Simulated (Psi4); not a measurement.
## Single-point calculation, with input and output: AsH3 (part 1 of 2)

- system: AsH3
- method: OMP3/heavy-aug-cc-pVDZ, RHF (Psi4 1.11)

The geometry comes from this level: PBE0-D4/def2-TZVP.

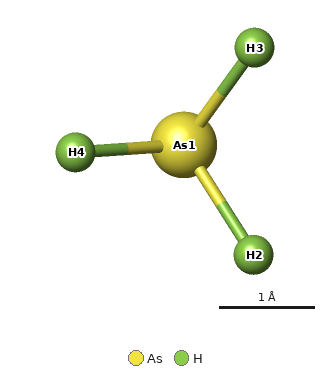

Fig. 1: The structure as given in the input (ball-and-stick view, seen on its broad side; atoms are numbered from 1 in the order of the input).

## Input file (input.json)
```
{
 "schema_name": "qcschema_input",
 "schema_version": 1,
 "molecule": {
  "schema_name": "qcschema_molecule",
  "schema_version": 2,
  "symbols": ["As", "H", "H", "H"],
  "geometry": [-0.4078029, 0.92143046, -0.65384524, 0.66121517, 1.19109438, 2.00197586, -2.0182275, -1.33320178, 0.11546227, 1.76481523, -0.77951203, -1.46359288],
  "molecular_charge": 0,
  "molecular_multiplicity": 1,
  "fix_symmetry": "c1"
 },
 "driver": "energy",
 "model": {
  "method": "omp3",
  "basis": "heavy-aug-cc-pVDZ"
 },
 "keywords": {
  "mp_type": "conv",
  "maxiter": 100,
  "mom_start": 5
 }
}
```

Machine: 1 thread of Intel Xeon @ 2.60GHz (Ice Lake), 24 GiB of memory available, shared host.

Launch command:
```bash
psi4 --qcschema input.json -n 1 --memory 1600MB
```

## The program's output
```
Psi4 1.11 release

   => Loading Basis Set <=

    Name: HEAVY-AUG-CC-PVDZ
    Role: ORBITAL
    Keyword: BASIS

         ---------------------------------------------------------
                                   SCF
                              RHF Reference
                        1 Threads,   1525 MiB Core
         ---------------------------------------------------------

  ==> Geometry <==

    Molecular point group: c1
    Full point group: C1

    Geometry (in Bohr), charge = 0, multiplicity = 1:

       Center              X                  Y                   Z               Mass
    ------------   -----------------  -----------------  -----------------  -----------------
         AS          -0.021091467239     0.047658603639    -0.033816717615    74.921594570000
         H            1.047926602761     0.317322523639     2.622004382385     1.007825032230
         H           -1.631516067239    -2.206973636361     0.735490792385     1.007825032230
         H            2.151526662761    -1.653283886361    -0.843564357615     1.007825032230

  Running in c1 symmetry.

  Rotational constants: A =      3.74442  B =      3.74426  C =      3.49086 [cm^-1]
  Rotational constants: A = 112254.75149  B = 112250.16846  C = 104653.23336 [MHz]
  Nuclear repulsion =   35.153177912119610

  Charge       = 0
  Multiplicity = 1
  Electrons    = 36
  Nalpha       = 18
  Nbeta        = 18

  ==> Algorithm <==

  SCF Algorithm Type is PK.
  DIIS enabled.
  MOM enabled.
  Fractional occupation disabled.
  Guess Type is SAD.
  Energy threshold   = 1.00e-08
  Density threshold  = 1.00e-08
  Integral threshold = 1.00e-12

  ==> Primary Basis <==

  Basis Set: HEAVY-AUG-CC-PVDZ
    Blend: HEAVY-AUG-CC-PVDZ
    Number of shells: 23
    Number of basis functions: 51
    Number of Cartesian functions: 54
    Spherical Harmonics?: true
    Max angular momentum: 2

  ==> Integral Setup <==

  Using in-core PK algorithm.
   Calculation information:
      Number of atoms:                   4
      Number of AO shells:              23
      Number of primitives:            108
      Number of atomic orbitals:        54
      Number of basis functions:        51

      Integral cutoff                 1.00e-12
      Number of threads:                 1

  Performing in-core PK
  Using 1759602 doubles for integral storage.
  We computed 38226 shell quartets total.
  Whereas there are 38226 unique shell quartets.

  ==> DiskJK: Disk-Based J/K Matrices <==

    J tasked:                  Yes
    K tasked:                  Yes
    wK tasked:                  No
    Memory [MiB]:             1144
    Schwarz Cutoff:          1E-12

  Minimum eigenvalue in the overlap matrix is 1.3216046256E-02.
  Reciprocal condition number of the overlap matrix is 2.9574487627E-03.
    Using symmetric orthogonalization.

  ==> Pre-Iterations <==

  SCF Guess: Superposition of Atomic Densities via on-the-fly atomic UHF (no occupation information).

   -------------------------
    Irrep   Nso     Nmo
   -------------------------
     A         51      51
   -------------------------
    Total      51      51
   -------------------------

  ==> Iterations <==

                        Total Energy        Delta E     RMS |[F,P]|

   @RHF iter SAD: -2232.05305851820231   -2.23205e+03   0.00000e+00
   @RHF iter   1: -2235.37038973172639   -3.31733e+00   2.08325e-02 ADIIS/DIIS
   @RHF iter   2: -2235.83761628251159   -4.67227e-01   7.82730e-03 ADIIS/DIIS
   @RHF iter   3: -2235.89823980421988   -6.06235e-02   5.93976e-04 ADIIS/DIIS
   @RHF iter   4: -2235.89972093531014   -1.48113e-03   1.40729e-04 ADIIS/DIIS
   @RHF iter   5: -2235.89983635025874   -1.15415e-04   2.38303e-05 DIIS/MOM
   @RHF iter   6: -2235.89983892906093   -2.57880e-06   2.99900e-06 DIIS/MOM
   @RHF iter   7: -2235.89983896596596   -3.69050e-08   4.05407e-07 DIIS/MOM
   @RHF iter   8: -2235.89983896655804   -5.92081e-10   6.39118e-08 DIIS/MOM
   @RHF iter   9: -2235.89983896657623   -1.81899e-11   1.12562e-08 DIIS/MOM
   @RHF iter  10: -2235.89983896657895   -2.72848e-12   1.63405e-09 DIIS/MOM
  Energy and wave function converged.

  ==> Post-Iterations <==

    Orbital Energies [Eh]
    ---------------------

    Doubly Occupied:

       1A   -432.628789     2A    -56.347809     3A    -50.194206
       4A    -50.194206     5A    -50.193631     6A     -8.044956
       7A     -5.899252     8A     -5.899252     9A     -5.895417
      10A     -2.126433    11A     -2.126433    12A     -2.121730
      13A     -2.121730    14A     -2.118685    15A     -0.832303
      16A     -0.494224    17A     -0.494220    18A     -0.381237

    Virtual:

      19A      0.079351    20A      0.082359    21A      0.082359
      22A      0.096758    23A      0.153312    24A      0.153315
      25A      0.255704    26A      0.259900    27A      0.259900
      28A      0.305876    29A      0.402976    30A      0.402978
      31A      0.636036    32A      0.636048    33A      0.653586
      34A      0.701354    35A      0.701356    36A      0.751184
      37A      0.860193    38A      0.883378    39A      0.883380
      40A      0.919240    41A      1.242896    42A      1.242914
      43A      1.503005    44A      1.590382    45A      1.590394
      46A      1.816563    47A      1.816569    48A      1.878527
      49A      2.238531    50A      2.238546    51A      2.246940

    Final Occupation by Irrep:
              A
    DOCC [    18 ]
    NA   [    18 ]
    NB   [    18 ]

  @RHF Final Energy: -2235.89983896657895

   => Energetics <=

    Nuclear Repulsion Energy =             35.1531779121196095
    One-Electron Energy =               -3185.8770060405727236
    Two-Electron Energy =                 914.8239891618742377
    Total Energy =                      -2235.8998389665789546

Computation Completed

Properties will be evaluated at   0.000000,   0.000000,   0.000000 [a0]

Properties computed using the SCF density matrix

 Multipole Moments:

 ------------------------------------------------------------------------------------
     Multipole            Electronic (a.u.)      Nuclear  (a.u.)        Total (a.u.)
 ------------------------------------------------------------------------------------

 L = 1.  Multiply by 2.5417464519 to convert [e a0] to [Debye]
 Dipole X            :         -0.8212141            0.8719188            0.0507047
 Dipole Y            :          1.8555771           -1.9702011           -0.1146240
 Dipole Z            :         -1.3166486            1.3979791            0.0813305
 Magnitude           :                                                    0.1494131

 ------------------------------------------------------------------------------------

	total time  =          3 seconds =       0.05 minutes
 MINTS: Wrapper to libmints.

   Calculation information:
      Number of threads:                 1
      Number of atoms:                   4
      Number of AO shells:              23
      Number of SO shells:              23
      Number of primitives:            108
      Number of atomic orbitals:        54
      Number of basis functions:        51

      Number of irreps:                  1
      Integral cutoff                 1.00e-12
      Number of functions per irrep: [  51 ]

 OEINTS: Overlap, kinetic, potential, dipole, and quadrupole integrals
         stored in file 35.

      Computing two-electron integrals...done
      Computed 684662 non-zero two-electron integrals.
        Stored in file 33.

  Module OCC Options:
  ----------------------------------------------------------------------------
  ACTIVE                        => (empty)
  BASIS_RELATIVISTIC            => (empty)
  BENCH                         => (empty)
  CACHELEVEL                    => (empty)
  CCL_ENERGY                    => (empty)
  CC_MAXITER                    => (empty)
  CC_TYPE                       => (empty)
  CEPA_OS_SCALE                 => (empty)
  CEPA_SOS_SCALE                => (empty)
  CEPA_SS_SCALE                 => (empty)
  CEPA_TYPE                     => (empty)
  CI_TYPE                       => (empty)
  CUBEPROP_BASIS_FUNCTIONS      => (empty)
  CUBEPROP_FILEPATH             => (empty)
  CUBEPROP_ISOCONTOUR_THRESHOLD => (empty)
  CUBEPROP_ORBITALS             => (empty)
  CUBEPROP_TASKS                => (empty)
  CUBIC_BASIS_TOLERANCE         => (empty)
  CUBIC_BLOCK_MAX_POINTS        => (empty)
  CUBIC_GRID_OVERAGE            => (empty)
  CUBIC_GRID_SPACING            => (empty)
  CUTOFF                        => (empty)
  DDX                           => (empty)
  DEBUG                         => (empty)
  DERTYPE                       => (empty)
  DF_BASIS_CC                   => (empty)
  DIE_IF_NOT_CONVERGED          => (empty)
  DIIS_MAX_VECS                 => (empty)
  DIIS_MIN_VECS                 => (empty)
  DKH_ORDER                     => (empty)
  DOCC                          => (empty)
  DO_DIIS                       => (empty)
  DO_LEVEL_SHIFT                => (empty)
  DO_SCS                        => (empty)
  DO_SOS                        => (empty)
  E3_SCALE                      => (empty)
  EA_POLES                      => (empty)
  EKT_EA                        => (empty)
  EKT_IP                        => (empty)
  EP_EA_POLES                   => (empty)
  EP_IP_POLES                   => (empty)
  EP_MAXITER                    => (empty)
  EXTERNAL_POTENTIAL_SYMMETRY   => (empty)
  E_CONVERGENCE                 => 1e-06           !
  FREEZE_CORE                   => (empty)
  FREEZE_CORE_POLICY            => (empty)
  FROZEN_DOCC                   => (empty)
  FROZEN_UOCC                   => (empty)
  INTEGRAL_PACKAGE              => (empty)
  IP_POLES                      => (empty)
  LEVEL_SHIFT                   => (empty)
  LITERAL_CFOUR                 => (empty)
  LS_THC_BASIS_TOLERANCE        => (empty)
  LS_THC_DF                     => (empty)
  LS_THC_PRUNING_SCHEME         => (empty)
  LS_THC_RADIAL_POINTS          => (empty)
  LS_THC_SPHERICAL_POINTS       => (empty)
  LS_THC_S_EPSILON              => (empty)
  LS_THC_WEIGHTS_TOLERANCE      => (empty)
  MAT_NUM_COLUMN_PRINT          => (empty)
  MAX_MOGRAD_CONVERGENCE        => (empty)
  MAX_RADIAL_MOMENT             => (empty)
  MBIS_D_CONVERGENCE            => (empty)
  MBIS_MAXITER                  => (empty)
  MBIS_PRUNING_SCHEME           => (empty)
  MBIS_RADIAL_POINTS            => (empty)
  MBIS_SPHERICAL_POINTS         => (empty)
  MOGRAD_DAMPING                => (empty)
  MOLDEN_WITH_VIRTUAL           => (empty)
  MO_MAXITER                    => (empty)
  MO_READ                       => (empty)
  MO_STEP_MAX                   => (empty)
  MO_WRITE                      => (empty)
  MP2_OS_SCALE                  => (empty)
  MP2_SOS_SCALE                 => (empty)
  MP2_SOS_SCALE2                => (empty)
  MP2_SS_SCALE                  => (empty)
  MP2_TYPE                      => (empty)
  MP_TYPE                       => CONV            !
  NAT_ORBS                      => (empty)
  NUM_FROZEN_DOCC               => (empty)
  NUM_FROZEN_UOCC               => (empty)
  NUM_GPUS                      => (empty)
  OCC_ORBS_PRINT                => (empty)
  OEPROP                        => (empty)
  OPT_METHOD                    => (empty)
  ORBITAL_OPTIMIZER_PACKAGE     => (empty)
  ORB_OPT                       => TRUE            !
  ORB_RESP_SOLVER               => (empty)
  ORTH_TYPE                     => (empty)
  OS_SCALE                      => (empty)
```

Cost: the Psi4 run behind this (4 atoms in its input) took 15 s on one thread of Intel Xeon at 2.6 GHz (Ice Lake). The machine was shared with other jobs, which can slow a run.
